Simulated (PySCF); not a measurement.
**C₅H₉BO₂: a changed input and its effect**

System: C₅H₉BO₂, SMILES C=C=CB(OC)OC.
Method of run 1: GIAO B3LYP/pcSseg-1 NMR shielding, non-relativistic, gas phase (PySCF 2.14.0).

The geometry comes from this level: PBE0-D3(BJ)/def2-SVP. Text and figures count atoms from 1; the logs count them from 0 in places.

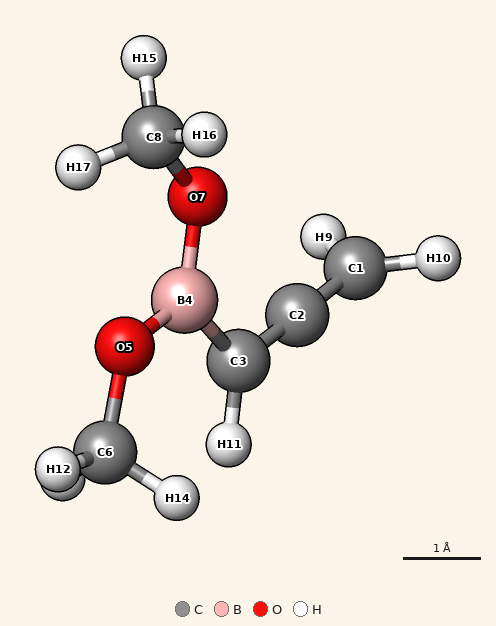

The input geometry (ball-and-stick view, seen at a tilt; atoms are numbered from 1 in the order of the input). Bond lengths as drawn: B–C 1.57 Å, B–O 1.36 Å, C–C 1.31 Å, C–H 1.09 to 1.10 Å and C–O 1.40 Å.

The input, run 1:
```
{"job": {"kind": "nmr", "xc": "B3LYP", "basis": "pcSseg-1", "pop": false}, "charge": 0, "multiplicity": 1}
C      3.353995    -0.593660     0.280734
C      2.071855    -0.838287     0.241837
C      0.777567    -1.061578     0.206164
B     -0.269947     0.101111     0.262902
O     -1.617387    -0.113747     0.252216
C     -2.197702    -1.384946     0.182136
O      0.178436     1.378369     0.323919
C     -0.695657     2.472217     0.403358
H      3.926092    -0.425158    -0.637185
H      3.889922    -0.541593     1.233791
H      0.455382    -2.109098     0.137851
H     -3.290318    -1.270671     0.232050
H     -1.950173    -1.899219    -0.762235
H     -1.883166    -2.029766     1.020418
H     -0.184572     3.355945    -0.005949
H     -0.963367     2.684005     1.452513
H     -1.627124     2.299443    -0.158074
```

The first line tells a small driver script what to run in PySCF; the rest is the geometry in Å.

Command:
```bash
OMP_NUM_THREADS=1 python <driver script> task.json out
```

Hardware: 1 CPU thread, shared host.

Output (run 1):
```
coarse grid: 14272 points
cycle   1  E = -371.0295115072  dE =  9.813e-01  |g| = 8.799e-01  |ddm| = 3.786e+00
cycle   2  E = -370.8436280045  dE =  1.859e-01  |g| = 1.344e+00  |ddm| = 1.673e+00
cycle   3  E = -371.1707916387  dE = -3.272e-01  |g| = 1.271e-01  |ddm| = 1.112e+00
cycle   4  E = -371.1740880427  dE = -3.296e-03  |g| = 3.808e-02  |ddm| = 1.311e-01
cycle   5  E = -371.1744231659  dE = -3.351e-04  |g| = 1.582e-02  |ddm| = 4.135e-02
cycle   6  E = -371.1744782102  dE = -5.504e-05  |g| = 5.120e-03  |ddm| = 1.380e-02
cycle   7  E = -371.1744842279  dE = -6.018e-06  |g| = 5.155e-04  |ddm| = 3.438e-03
final grid: 138016 points
cycle   8  E = -371.2564436536  dE = -4.890e-05  |g| = 6.843e-03  |ddm| = 4.978e-02
cycle   9  E = -371.2564392282  dE =  4.425e-06  |g| = 8.378e-03  |ddm| = 1.032e-02
cycle  10  E = -371.2564545269  dE = -1.530e-05  |g| = 1.120e-03  |ddm| = 5.493e-03
cycle  11  E = -371.2564547533  dE = -2.264e-07  |g| = 1.637e-04  |ddm| = 8.107e-04
cycle  12  E = -371.2564547565  dE = -3.193e-09  |g| = 9.840e-05  |ddm| = 1.675e-04
cycle  13  E = -371.2564547586  dE = -2.049e-09  |g| = 2.483e-05  |ddm| = 8.674e-05
cycle  14  E = -371.2564547587  dE = -1.301e-10  |g| = 6.543e-06  |ddm| = 2.168e-05
converged SCF energy = -371.2564547587

GIAO shielding tensors (ppm)
atom      isotropic    diamagn.    paramagn.     s11        s22        s33       span
  0 C      106.861     265.202    -158.341     15.599    143.343    161.641    146.042
  1 C      -58.357     262.699    -321.056    -89.997    -81.386     -3.688     86.309
  2 C      100.865     265.616    -164.752     13.650    124.683    164.261    150.611
  3 B       71.698     199.221    -127.524     63.826     65.475     85.793     21.967
  4 O      230.183     397.945    -167.762     77.338    272.641    340.571    263.233
  5 C      125.464     241.521    -116.058    100.093    100.993    175.305     75.212
  6 O      232.375     398.631    -166.256     99.286    259.378    338.462    239.177
  7 C      127.573     241.477    -113.904     98.798    107.931    175.990     77.193
  8 H       26.726      30.948      -4.222     24.941     25.116     30.121      5.180
  9 H       26.720      29.640      -2.920     24.935     25.101     30.124      5.189
 10 H       26.482      31.798      -5.316     23.531     26.216     29.699      6.169
 11 H       27.676      27.348       0.329     23.696     26.042     33.291      9.595
 12 H       27.815      29.599      -1.784     24.340     25.632     33.474      9.134
 13 H       27.790      29.025      -1.235     24.265     25.814     33.290      9.025
 14 H       27.922      28.494      -0.572     23.726     26.209     33.830     10.104
 15 H       27.943      28.553      -0.610     24.192     25.479     34.159      9.967
 16 H       27.343      29.779      -2.436     23.077     26.683     32.269      9.191
```

The input of run 2 differs as follows (lines with − go, lines with + come):
```diff
-"xc": "B3LYP"
+"xc": "PBE0"
-"pop": false
```

What does this change do to the results?

The total energies belong to different methods, so their difference says nothing on which is more stable or more accurate. The HOMO goes from −7.12 to −7.37 eV. The LUMO goes from −0.71 to −0.52 eV. Of all shieldings, the largest change is that of C2, by +7.4 ppm. The functional changes from B3LYP to PBE0. The number of SCF iterations is the same.

Output (run 2):
```
coarse grid: 14272 points
cycle   1  E = -370.6171162943  dE =  1.013e+00  |g| = 7.746e-01  |ddm| = 3.751e+00
cycle   2  E = -370.5144535535  dE =  1.027e-01  |g| = 1.096e+00  |ddm| = 1.383e+00
cycle   3  E = -370.7301924311  dE = -2.157e-01  |g| = 9.611e-02  |ddm| = 8.650e-01
cycle   4  E = -370.7320470096  dE = -1.855e-03  |g| = 3.036e-02  |ddm| = 1.026e-01
cycle   5  E = -370.7322640213  dE = -2.170e-04  |g| = 1.177e-02  |ddm| = 3.300e-02
cycle   6  E = -370.7322947629  dE = -3.074e-05  |g| = 3.966e-03  |ddm| = 1.053e-02
cycle   7  E = -370.7322984052  dE = -3.642e-06  |g| = 3.510e-04  |ddm| = 2.656e-03
final grid: 138016 points
cycle   8  E = -370.7994917615  dE = -3.876e-05  |g| = 1.219e-02  |ddm| = 5.241e-02
cycle   9  E = -370.7994698013  dE =  2.196e-05  |g| = 1.671e-02  |ddm| = 1.750e-02
cycle  10  E = -370.7995204051  dE = -5.060e-05  |g| = 1.534e-03  |ddm| = 1.038e-02
cycle  11  E = -370.7995209149  dE = -5.098e-07  |g| = 1.725e-04  |ddm| = 1.184e-03
cycle  12  E = -370.7995209174  dE = -2.521e-09  |g| = 1.423e-04  |ddm| = 2.686e-04
cycle  13  E = -370.7995209226  dE = -5.230e-09  |g| = 2.629e-05  |ddm| = 1.295e-04
cycle  14  E = -370.7995209228  dE = -1.672e-10  |g| = 6.307e-06  |ddm| = 2.443e-05
converged SCF energy = -370.7995209228

GIAO shielding tensors (ppm)
atom      isotropic    diamagn.    paramagn.     s11        s22        s33       span
  0 C      111.034     264.593    -153.559     19.185    147.610    166.306    147.121
  1 C      -50.985     263.464    -314.449    -84.927    -75.257      7.231     92.158
  2 C      105.778     265.616    -159.839     18.246    130.005    169.081    150.836
  3 B       74.863     199.001    -124.138     67.013     68.995     88.581     21.567
  4 O      235.182     397.016    -161.834     80.962    279.274    345.311    264.350
  5 C      131.442     242.700    -111.258    106.568    107.195    180.563     73.994
  6 O      237.576     397.623    -160.047    103.472    265.885    343.371    239.899
  7 C      133.397     242.541    -109.144    104.940    114.182    181.069     76.129
  8 H       26.509      30.693      -4.184     24.706     24.790     30.031      5.325
  9 H       26.503      29.537      -3.034     24.695     24.783     30.031      5.336
 10 H       26.255      31.670      -5.415     23.245     26.046     29.473      6.228
 11 H       27.574      27.257       0.317     23.489     25.861     33.373      9.883
 12 H       27.737      29.437      -1.700     24.145     25.558     33.509      9.364
 13 H       27.712      28.909      -1.196     24.073     25.744     33.320      9.247
 14 H       27.823      28.366      -0.542     23.534     26.037     33.899     10.366
 15 H       27.859      28.435      -0.575     24.005     25.363     34.210     10.205
 16 H       27.270      29.611      -2.342     22.891     26.665     32.253      9.362
```

The two runs side by side:

```csv
quantity,run 1,run 2
outcome,converged,converged
total energy (hartree),−371.256455,−370.799521
HOMO (eV),−7.12,−7.37
LUMO (eV),−0.71,−0.52
dipole moment (D),1.31,1.29
shielding of C1 (ppm),106.9,111.0
shielding of C2 (ppm),−58.4,−51.0
shielding of C3 (ppm),100.9,105.8
shielding of O5 (ppm),230.2,235.2
shielding of C6 (ppm),125.5,131.4
shielding of O7 (ppm),232.4,237.6
shielding of C8 (ppm),127.6,133.4
SCF iterations,14,14
basis functions,181,181
wall time (shared host),41 s,57 s
```

Hardware for the timed runs behind this: one thread of Arm Neoverse N1. The machines were shared with other jobs.
